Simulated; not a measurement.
**C4H14MoO6: density, localisation and related maps**

The calculation's input:

```
crystal:
  periodic: [false, false, false]
  atoms:
    - {symbol: C, position_ang: [1.294744, -2.421876, -1.000693]}
    - {symbol: O, position_ang: [1.452036, -1.175091, -0.413967]}
    - {symbol: Mo, position_ang: [0.221629, 0.158046, 0.061161]}
    - {symbol: O, position_ang: [-0.859862, -0.464208, -1.438992]}
    - {symbol: O, position_ang: [-0.632913, -1.274405, 1.065944]}
    - {symbol: O, position_ang: [-1.253740, 1.213085, 0.602281]}
    - {symbol: C, position_ang: [-2.622751, 1.029942, 0.539484]}
    - {symbol: O, position_ang: [1.339918, 0.550961, 1.490508]}
    - {symbol: C, position_ang: [2.043132, -0.243266, 2.388283]}
    - {symbol: O, position_ang: [0.723312, 1.526680, -1.076390]}
    - {symbol: C, position_ang: [0.026598, 2.380399, -1.924130]}
    - {symbol: H, position_ang: [0.691832, -3.065404, -0.347637]}
    - {symbol: H, position_ang: [2.276625, -2.881382, -1.145080]}
    - {symbol: H, position_ang: [0.795883, -2.325561, -1.972870]}
    - {symbol: H, position_ang: [-1.272239, -1.321325, -1.313263]}
    - {symbol: H, position_ang: [-1.487133, -1.094035, 1.463594]}
    - {symbol: H, position_ang: [-2.899131, 0.580900, -0.424163]}
    - {symbol: H, position_ang: [-3.130142, 1.993483, 0.646601]}
    - {symbol: H, position_ang: [-2.982303, 0.378107, 1.350457]}
    - {symbol: H, position_ang: [2.751330, -0.876139, 1.840386]}
    - {symbol: H, position_ang: [1.344764, -0.892178, 2.929974]}
    - {symbol: H, position_ang: [2.585385, 0.389960, 3.094763]}
    - {symbol: H, position_ang: [-0.481513, 1.792128, -2.695802]}
    - {symbol: H, position_ang: [-0.723325, 2.937209, -1.349682]}
    - {symbol: H, position_ang: [0.724765, 3.079668, -2.390465]}
basis:
  gaussian: {orbitals: def2-TZVPP}
hamiltonian: {xc: pbe0, dispersion: d4}
output: {orbitals: {seedname: orbitals}}
```

Command:

```sh
dft run in.yaml --threads 11 --pin off --events-out ev --progress --plain --max-ram 174080MiB --backend cuda --devices 0, --max-vram 75GiB
```

Geometry: PBE0-D4/def2-TZVP; core potentials replace the inner electrons of Mo.

Level of theory: RKS PBE0-D4/def2-TZVPP.

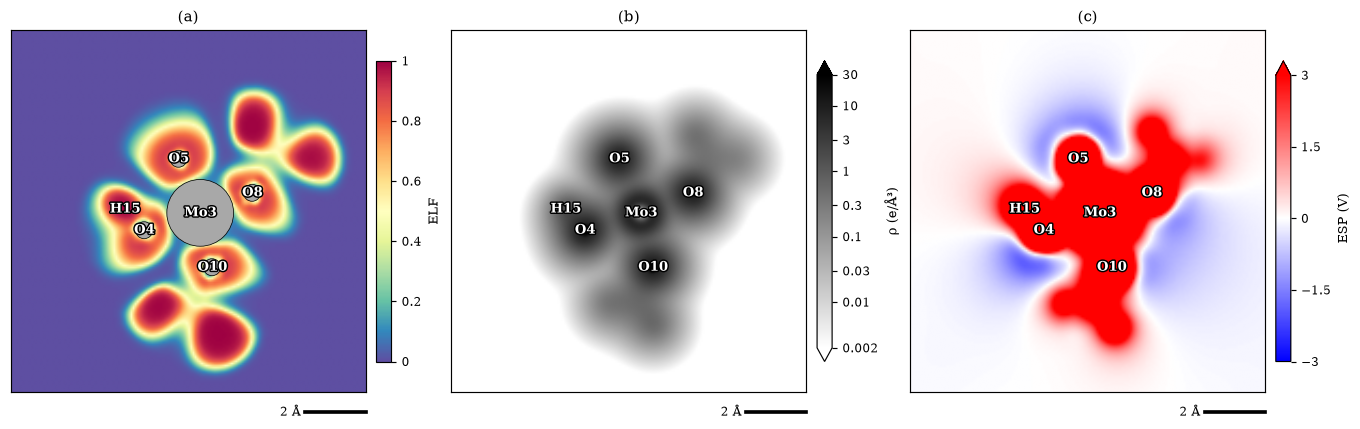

Figure 1. (a) ELF; (b) electron density; (c) electrostatic potential on the plane of atoms O4, Mo3 and O10. Grey discs cover the atomic cores in the ELF map.

> Interpret the plot.

- Atoms in the plane: Mo, O and H.
- Mo–O (1.85 Å): the density is about 1.2 e/Å³ at the midpoint; the ELF peaks at about 0.85 in the valence shell of O, 0.5 Å from its nucleus, and drops to about 0.25 between the two atoms.
- O–H (0.96 Å): ρ is about 3.8 e/Å³ halfway; the ELF climbs to about 1 towards the hydrogen, as it does in any bond to H; an ordinary covalent bond to hydrogen.
- Mo–O (1.95 Å): ρ at the midpoint is about 0.98 e/Å³; the ELF peaks at about 0.85 in the valence shell of O, 0.6 Å from its nucleus, and drops to about 0.25 between the two atoms.
- In this plane, outside the dense part of the molecule, the potential is most negative (−1.9 V) near O4.

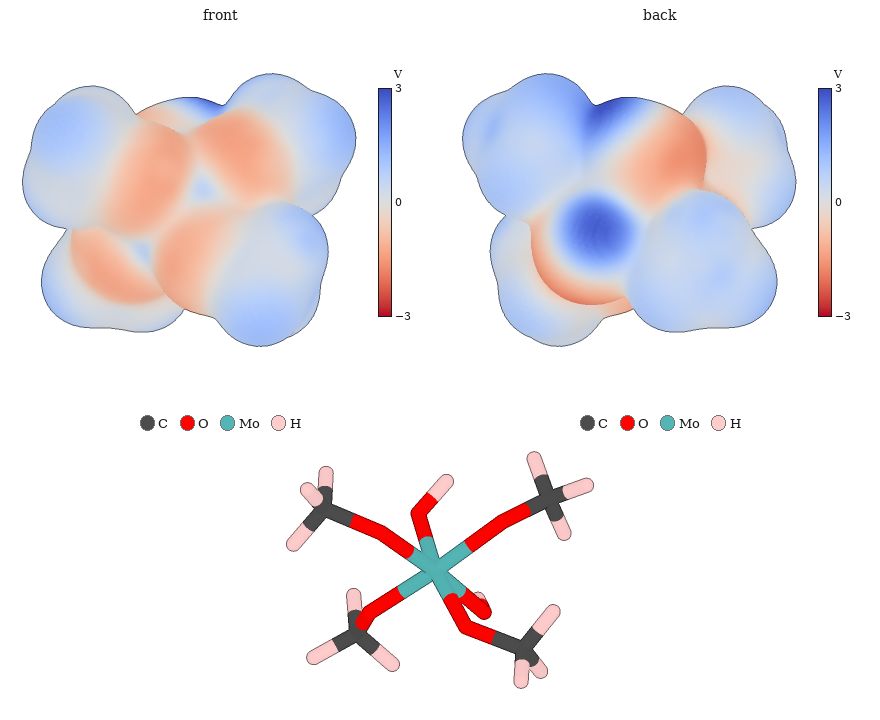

Figure 2. The molecular electrostatic potential painted on the density surface at 0.004 e/bohr³, seen from the front and from behind; the colour scale runs from red (negative) to blue (positive). The bare structure is drawn below in the same view.

> Describe the electrostatic potential map.

The most negative region (about −1.7 V) lies over O4, the most positive (about +2.7 V) over H15 and H16. O4 is a likely acceptor of a hydrogen bond.

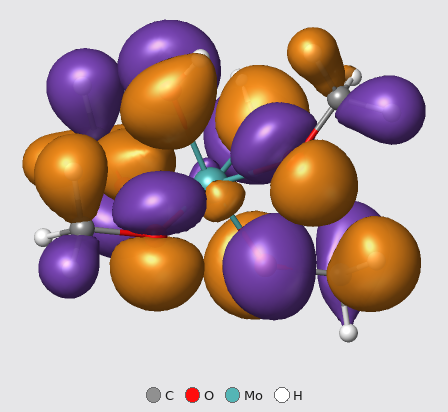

Figure 3. The HOMO−1 at ±0.06 Å⁻³ᐟ² (orange and purple are the two phases), seen from one side.

> Where does this orbital lie, and at what energy?

Its weight (Hirshfeld) is mainly on O10 (about 20 %), O5 (about 10 %), O4 (about 10 %), O8 (about 10 %), O2 (about 10 %) and O6 (about 10 %); largely a combination of lone pairs on O10, O5, O4, O8, O2 and O6. Its energy is −7.86 eV.

Run time: the PBE0-D4/def2-TZVPP single point behind this (25 atoms in its input) took 2.6 s on one NVIDIA H100 GPU, with 11 threads of AMD EPYC 7R13. The host was shared, so the time is rough. The program was a development build.
